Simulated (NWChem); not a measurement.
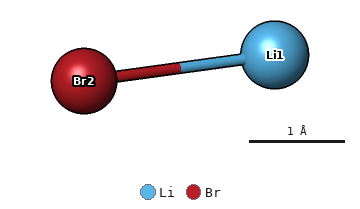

Figure 1. The input geometry (ball-and-stick view, seen at a tilt; atoms are numbered from 1 in the order of the input). Sticks mark near contacts.

Run report: LiBr, excited-state calculation

- system: LiBr
- method: TDDFT (PBE0)/cc-pVTZ/cc-pVTZ-PP, RKS, dispersion D2, core potentials cc-pVTZ-PP (NWChem 7.3.0)

The geometry comes from this level: PBE0-D4/def2-TZVP.

The input:
```
START brli
TITLE "BrLi PBE0"
memory total 2200 mb

GEOMETRY units angstroms noautosym nocenter noautoz
  Li    -0.910300     0.277700    -0.476100
  Br     0.939700    -0.337900     0.480100
END

BASIS spherical bse
  * library cc-pVTZ except Br
  Br library cc-pVTZ-PP
END

ECP bse
  Br library cc-pVTZ-PP
END

DFT
  xc pbe0
  disp vdw 2
  grid xfine
  direct
  maxiter 200
  noprint "final vectors analysis"
END

TDDFT
  rpa
  nroots 2
  notriplet
  cdspectrum
END

TASK tddft energy
```

Command:
```bash
nwchem brli.nw > brli.out
```

What the program printed:
```
Northwest Computational Chemistry Package (NWChem) 7.3.0
             --------------------------------------------------------

           Job information
           ---------------

    nwchem branch   = 7.3.0
    use scalapack   = T
    input           = brli.nw
    prefix          = brli.
    data base       = ./brli.db
    status          = startup
    nproc           =        1

           Memory information
           ------------------

    heap     =     72089594 doubles =      550.0 Mbytes
    stack    =     72089599 doubles =      550.0 Mbytes
    global   =    144179200 doubles =     1100.0 Mbytes (distinct from heap & stack)
    total    =    288358393 doubles =     2200.0 Mbytes
    verify   = yes
    hardfail = no

           Directory information
           ---------------------

  0 permanent = .
  0 scratch   = .

                                NWChem Input Module
                                -------------------

                                     BrLi PBE0
                                     ---------

 Scaling coordinates for geometry "geometry" by  1.889725989
 (inverse scale =  0.529177249)

                             Geometry "geometry" -> ""
                             -------------------------

 Output coordinates in angstroms (scale by  1.889725989 to convert to a.u.)

  No.       Tag          Charge          X              Y              Z
 ---- ---------------- ---------- -------------- -------------- --------------
    1 Li                   3.0000    -0.91030000     0.27770000    -0.47610000
    2 Br                  35.0000     0.93970000    -0.33790000     0.48010000

      Atomic Mass
      -----------

      Li                 7.016000
      Br                79.916500

 Effective nuclear repulsion energy (a.u.)      25.5866608309

            Nuclear Dipole moment (a.u.)
            ----------------------------
        X                 Y               Z
 ---------------- ---------------- ----------------
    56.9914901992   -20.7745136829    29.0549150196

            XYZ format geometry
            -------------------
     2
 geometry
 Li                   -0.91030000     0.27770000    -0.47610000
 Br                    0.93970000    -0.33790000     0.48010000

 ==============================================================================
                                internuclear distances
 ------------------------------------------------------------------------------
       center one      |      center two      | atomic units |  angstroms
 ------------------------------------------------------------------------------
    2 Br               |   1 Li               |     4.10370  |     2.17159
 ------------------------------------------------------------------------------
                         number of included internuclear distances:          1
 ==============================================================================

 Summary of "ao basis" -> "" (spherical)
 ------------------------------------------------------------------------------
       Tag                 Description            Shells   Functions and Types
 ---------------- ------------------------------  ------  ---------------------
 Br                        cc-pVTZ-PP               13       39   5s4p3d1f
 *                          cc-pVTZ                all atoms except Br

 **** WARNING Zero Coefficient **** on atom "              Br"
 angular momentum value:-1  standard basis set name: "cc-pVTZ-PP"
 input line that generated warning:
   864: 2       1.0000000              0.0000000

 Local ECP potential is zero and ignored

                 ECP       "ecp basis" -> "" (cartesian)
                -----
  [basis functions not shown]

                                 NWChem DFT Module
                                 -----------------

                                     BrLi PBE0

                      Basis "ao basis" -> "ao basis" (spherical)
                      -----
  [basis functions not shown]

 Summary of "ao basis" -> "ao basis" (spherical)
 ------------------------------------------------------------------------------
       Tag                 Description            Shells   Functions and Types
 ---------------- ------------------------------  ------  ---------------------
 Br                        cc-pVTZ-PP               13       39   5s4p3d1f
 Li                         cc-pVTZ                 10       30   4s3p2d1f

 Summary of "ao basis" -> "ao basis" (spherical)
 ------------------------------------------------------------------------------
       Tag                 Description            Shells   Functions and Types
 ---------------- ------------------------------  ------  ---------------------
 Br                        cc-pVTZ-PP               13       39   5s4p3d1f
 Li                         cc-pVTZ                 10       30   4s3p2d1f

  Caching 1-el integrals

            General Information
            -------------------
          SCF calculation type: DFT
          Wavefunction type:  closed shell.
          No. of atoms     :     2
          No. of electrons :    28
           Alpha electrons :    14
            Beta electrons :    14
          Charge           :     0
          Spin multiplicity:     1
          Use of symmetry is: off; symmetry adaption is: off
          Maximum number of iterations: 200
          This is a Direct SCF calculation.
          AO basis - number of functions:    69
                     number of shells:    23
          Convergence on energy requested:  1.00D-06
          Convergence on density requested:  1.00D-05
          Convergence on gradient requested:  5.00D-04

              XC Information
              --------------
                         PBE0 Method XC Functional
                     Hartree-Fock (Exact) Exchange  0.250
          PerdewBurkeErnzerhof Exchange Functional  0.750
            Perdew 1991 LDA Correlation Functional  1.000 local
           PerdewBurkeErnz. Correlation Functional  1.000 non-local

             Grid Information
             ----------------
          Grid used for XC integration:  xfine
          Radial quadrature: Mura-Knowles
          Angular quadrature: Lebedev.
          Tag              B.-S. Rad. Rad. Pts. Rad. Cut. Ang. Pts.
          ---              ---------- --------- --------- ---------
          Li                  1.45      100          13.0      1454
          Br                  1.15      160          12.0      1454
          Grid pruning is: on
          Number of quadrature shells:   260
          Spatial weights used:  Erf1

          Convergence Information
          -----------------------
          Convergence aids based upon iterative change in
          total energy or number of iterations.
          Levelshifting, if invoked, occurs when the
          HOMO/LUMO gap drops below (HL_TOL):  1.00D-02
          DIIS, if invoked, will attempt to extrapolate
          using up to (NFOCK): 10 stored Fock matrices.

                    Damping( 0%)  Levelshifting(0.5)       DIIS
                  --------------- ------------------- ---------------
          dE  on:    start            ASAP                start
          dE off:    2 iters        200 iters           200 iters

      Screening Tolerance Information
      -------------------------------
          Density screening/tol_rho:  1.00D-10
          AO Gaussian exp screening on grid/accAOfunc:  14
          CD Gaussian exp screening on grid/accCDfunc:  20
          XC Gaussian exp screening on grid/accXCfunc:  20
          Schwarz screening/accCoul:  1.00D-08

      Dispersion Parameters
      ---------------------

          s6 scale factor :        0.600000000000
              vdW contrib :       -0.000410050345

      Superposition of Atomic Density Guess
      -------------------------------------

 Sum of atomic energies:        -460.02481612

      Non-variational initial energy
      ------------------------------

 Total energy =    -422.878332
 1-e energy   =    -775.424855
 2-e energy   =     334.270336
 HOMO         =      -0.415219
 LUMO         =      -0.046755

   Time after variat. SCF:      1.6
   Time prior to 1st pass:      1.6

 Grid_pts file          = ./brli.gridpts.0
 Record size in doubles =  12289        No. of grid_pts per rec  =   3070
 Max. records in memory =    137        Max. recs in file   = *********

           Memory utilization after 1st SCF pass:
           Heap Space remaining (MW):       36.83            36834594
          Stack Space remaining (MW):       72.09            72089116

   convergence    iter        energy       DeltaE   RMS-Dens  Diis-err    time
 ---------------- ----- ----------------- --------- --------- ---------  ------
 d= 0,ls=0.0,diis     1   -424.3762897629 -4.43D+02  1.54D-02  2.56D-01     4.6
 d= 0,ls=0.0,diis     2   -424.3823403414 -6.05D-03  6.07D-03  2.00D-01     7.5
 d= 0,ls=0.0,diis     3   -424.4024891113 -2.01D-02  7.55D-04  3.32D-03    10.2
 d= 0,ls=0.0,diis     4   -424.4028659295 -3.77D-04  9.34D-05  3.65D-05    13.1
 d= 0,ls=0.0,diis     5   -424.4028711907 -5.26D-06  1.98D-05  1.65D-06    16.0
 d= 0,ls=0.0,diis     6   -424.4028715222 -3.31D-07  4.31D-06  2.43D-08    18.7

         Total DFT energy =     -424.402871522173
      One electron energy =     -778.658814038798
           Coulomb energy =      369.010350598051
    Exchange-Corr. energy =      -33.030184338876
 Nuclear repulsion energy =       18.276186307793

    Dispersion correction =       -0.000410050345

 Numeric. integr. density =       28.000000003208

     Total iterative time =     17.0s

 center of mass
 --------------
 x =   1.49362686 y =  -0.54465154 z =   0.76142472

 moments of inertia (a.u.)
 ------------------
          29.787544488959          26.230820627566         -40.743844516048
          26.230820627566          99.887876116434          13.557789558962
         -40.743844516048          13.557789558962          87.557297225669

     Multipole analysis of the density
     ---------------------------------

     L   x y z        total         alpha         beta         nuclear
     -   - - -        -----         -----         ----         -------
     0   0 0 0     -0.000000    -14.000000    -14.000000     28.000000

     1   1 0 0     -2.338549    -20.786142    -20.786142     39.233735
     1   0 1 0      0.778168      7.583649      7.583649    -14.389130
     1   0 0 1     -1.208714    -10.595527    -10.595527     19.982341

     2   2 0 0    -13.887993    -50.799953    -50.799953     87.711912
     2   1 1 0     -0.808465     15.123624     15.123624    -31.055713
     2   1 0 1      1.453550    -21.733310    -21.733310     44.920171
     2   0 2 0    -16.420423    -13.719939    -13.719939     11.019455
     2   0 1 1     -0.426099      7.736646      7.736646    -15.899391
     2   0 0 2    -15.888300    -19.447287    -19.447287     23.006274

                                NWChem TDDFT Module
                                -------------------

                                     BrLi PBE0

            General Information
            -------------------
           No. of orbitals :     138
            Alpha orbitals :      69
             Beta orbitals :      69
        Alpha frozen cores :       0
         Beta frozen cores :       0
     Alpha frozen virtuals :       0
      Beta frozen virtuals :       0
         Spin multiplicity :       1
    Number of AO functions :      69
        Use of symmetry is : off
      Symmetry adaption is : off
         Schwarz screening :  0.10D-07

              XC Information
              --------------
                  PBE0 Method XC Functional
              Hartree-Fock (Exact) Exchange   0.25
   PerdewBurkeErnzerhof Exchange Functional   0.75
     Perdew 1991 LDA Correlation Functional   1.00 local
    PerdewBurkeErnz. Correlation Functional   1.00 non-local

             TDDFT Information
             -----------------
          Calculation type : TDDFT
         Wavefunction type : Restricted singlets
          No. of electrons :      28
           Alpha electrons :      14
            Beta electrons :      14
              No. of roots :       2
          Max subspacesize :    4400
            Max iterations :     100
               Target root :       1
           Target symmetry : none
      Symmetry restriction : off
                 Algorithm : Optimal
        Davidson threshold :  0.10D-03

            Memory Information
            ------------------
          Available GA space size is         144174439 doubles
          Available MA space size is         110607556 doubles
          Length of a trial vector is          770
          Algorithm : Incore multiple tensor contraction
          Estimated peak GA usage is          13650300 doubles
          Estimated peak MA usage is              3000 doubles

    2 smallest eigenvalue differences (eV)
--------------------------------------------------------
  No. Spin  Occ  Vir  Irrep   E(Occ)    E(Vir)   E(Diff)
--------------------------------------------------------
    1    1   14   15 a        -0.247    -0.052     5.333
    2    1   13   15 a        -0.247    -0.052     5.333
--------------------------------------------------------

  Entering Davidson iterations

  Iter   NTrls   NConv    DeltaV     DeltaE      Time
  ----  ------  ------  ---------  ---------  ---------
    1      2       0     0.21E-01   0.10+100       16.3
    2      6       0     0.10E-01   0.86E-03       19.1
    3     10       0     0.14E-02   0.30E-04       18.7
    4     14       0     0.24E-03   0.18E-05       19.7
    5     18       2     0.67E-04   0.45E-07       19.4
  ----  ------  ------  ---------  ---------  ---------
  Convergence criterion met

  Ground state a        -424.402871522173 a.u.

  ----------------------------------------------------------------------------
  Root   1 singlet a              0.156151090 a.u.                4.2491 eV
  ----------------------------------------------------------------------------
     Transition Moments    X -0.04394   Y  0.39858   Z  0.34161
     Transition Moments   XX  0.05886  XY -0.27470  XZ -0.21316
     Transition Moments   YY  0.13972  YZ -0.08234  ZZ -0.24378
     Dipole Oscillator Strength                    0.0288874653
     Electric Quadrupole                           0.0000000034
     Magnetic Dipole                               0.0000000584
     Total Oscillator Strength                     0.0288875271

          sigma_e =   2.2542 Angstrom
          sigma_h =   1.3091 Angstrom
         |d_h->e| =   2.9216 Angstrom
            d_exc =   3.9136 Angstrom
            d_CD1 =   3.8666 Angstrom
            d_CD2 =   1.1399 Angstrom
            d_CD3 =   6.8352 Angstrom
     Pearson C.C. =   0.0024

     Electric Transition Dipole:
            X   -0.0439366   Y   0.3985806   Z   0.3416115
     Magnetic Transition Dipole (Length):
            X   -0.0538454   Y  -0.0601949   Z   0.0633079
     Magnetic Transition Dipole * 1/c :
            X   -0.0003929   Y  -0.0004393   Z   0.0004620
     Rotatory Strength (1E-40 esu**2cm**2):            0.0000000

     Occ.   14  a   ---  Virt.   15  a   -0.99685 X
     Occ.   14  a   ---  Virt.   18  a   -0.06172 X
  ----------------------------------------------------------------------------
  Root   2 singlet a              0.156151090 a.u.                4.2491 eV
  ----------------------------------------------------------------------------
     Transition Moments    X -0.27234   Y -0.31037   Z  0.32710
     Transition Moments   XX  0.36487  XY  0.16017  XZ -0.12194
     Transition Moments   YY -0.10880  YZ  0.16807  ZZ -0.23343
     Dipole Oscillator Strength                    0.0288874654
     Electric Quadrupole                           0.0000000034
     Magnetic Dipole                               0.0000000584
     Total Oscillator Strength                     0.0288875272

          sigma_e =   2.2542 Angstrom
          sigma_h =   1.3091 Angstrom
         |d_h->e| =   2.9216 Angstrom
            d_exc =   3.9136 Angstrom
            d_CD1 =   3.8666 Angstrom
            d_CD2 =   1.1399 Angstrom
            d_CD3 =   6.8352 Angstrom
     Pearson C.C. =   0.0024

     Electric Transition Dipole:
            X   -0.2723443   Y  -0.3103693   Z   0.3271006
     Magnetic Transition Dipole (Length):
            X    0.0069749   Y  -0.0771152   Z  -0.0673635
     Magnetic Transition Dipole * 1/c :
            X    0.0000509   Y  -0.0005627   Z  -0.0004916
     Rotatory Strength (1E-40 esu**2cm**2):            0.0000001

     Occ.   13  a   ---  Virt.   15  a    0.99685 X
     Occ.   13  a   ---  Virt.   18  a    0.06172 X

              Target root =      1
          Target symmetry = none
      Ground state energy =   -424.402871522173
        Excitation energy =      0.156151089549

  stored tddft:energy   -424.24672043262382

 Task  times  cpu:      111.9s     wall:      111.9s
 Total times  cpu:      112.0s     wall:      112.0s
```

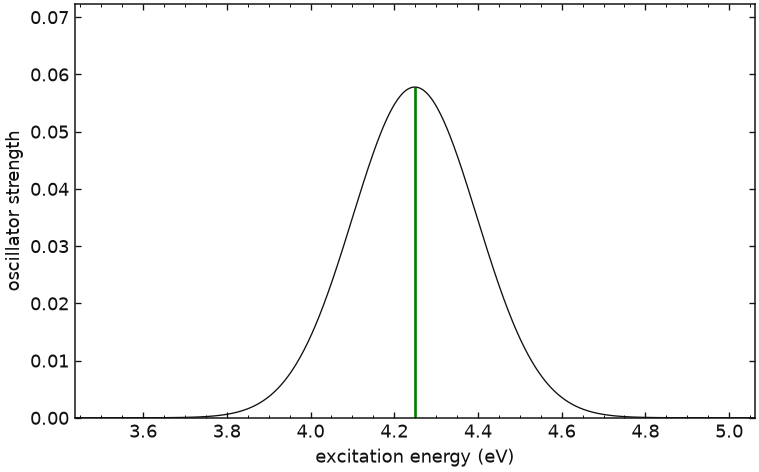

Figure 2. Computed excitations as sticks (degenerate states added up, dark ones marked on the axis), with a Gaussian envelope of 0.35 eV full width at half maximum, scaled to the tallest. Of the 2 states the lowest lies at 4.25 eV (f = 0.029); the strongest line is at 4.25 eV, or 292 nm (f = 0.058, summed over 2 states that lie within 0.004 eV).

Summary:

```tsv
quantity	value
outcome	converged
total energy	−424.402872 hartree
dispersion energy	−0.000410 hartree
basis functions	69
dipole moment	6.98 D
lowest excitation	4.25 eV
hardware	1 thread of Intel Xeon @ 2.80GHz (Skylake/Cascade Lake), 24 GiB of memory available, shared host
wall time	1.9 min
peak memory	0.13 GiB
```
